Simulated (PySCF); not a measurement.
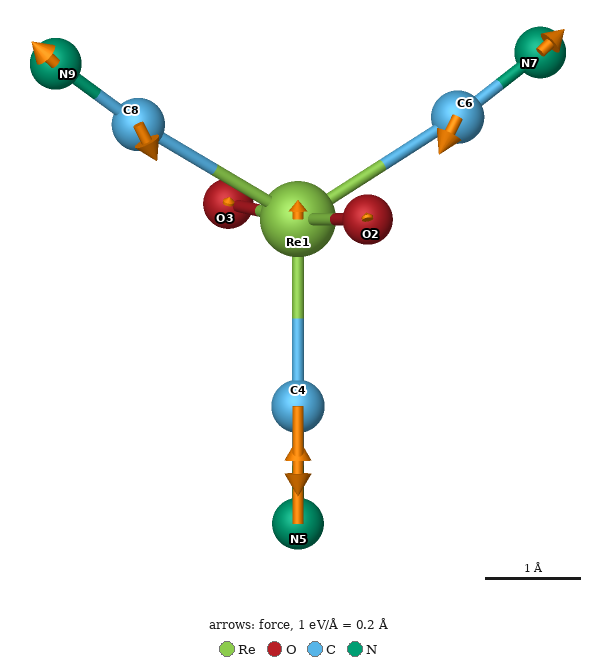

Starting geometry of ReC$_{3}$N$_{3}$O$_{2}$ (charge −1, multiplicity 2) with the computed forces as orange arrows. The picture is a ball-and-stick view, seen at a tilt.

These are results of UKS BP86, Re def2-SVP with ECP60, O def2-SVP, C def2-SVP, N def2-SVP; non-relativistic Hamiltonian with scalar-relativistic core potentials; density fitting (PySCF), not measurements. 

> What follows when this structure is relaxed?

It isn't relaxed: the largest force vector, on C4, is 4.79 eV/Å. The final displacements have little in common with the starting forces (cosine between the two patterns 0.07). The energy falls by 1.759 eV in 25 geometry steps. Largest force component: 4.8 eV/Å at the start, 0.0055 eV/Å at the end. The largest moves after the best rigid fit, 1.53 Å, are those of N7 and N9. By element the largest moves are N 1.53 Å, O 1.32 Å, C 0.71 Å, Re 0.58 Å. Some distances before and after: Re1–C4 1.979 → 2.076 Å, C4–N5 1.241 → 1.180 Å, Re1–O2 1.787 → 1.735 Å, Re1–C6 2.123 → 2.145 Å. Among the angles between lasting bonds that change: O2–Re1–O3 174.9° → 124.8°, C6–Re1–C8 121.3° → 169.8°, C4–Re1–C6 119.3° → 84.9°.

Limits of the set-up: the basis has no diffuse functions, which an anion needs.

The PySCF run behind this (9 atoms in its input) took 3.1 min on 4 threads of Arm Neoverse V1. The host was shared with other jobs, which can slow a run.
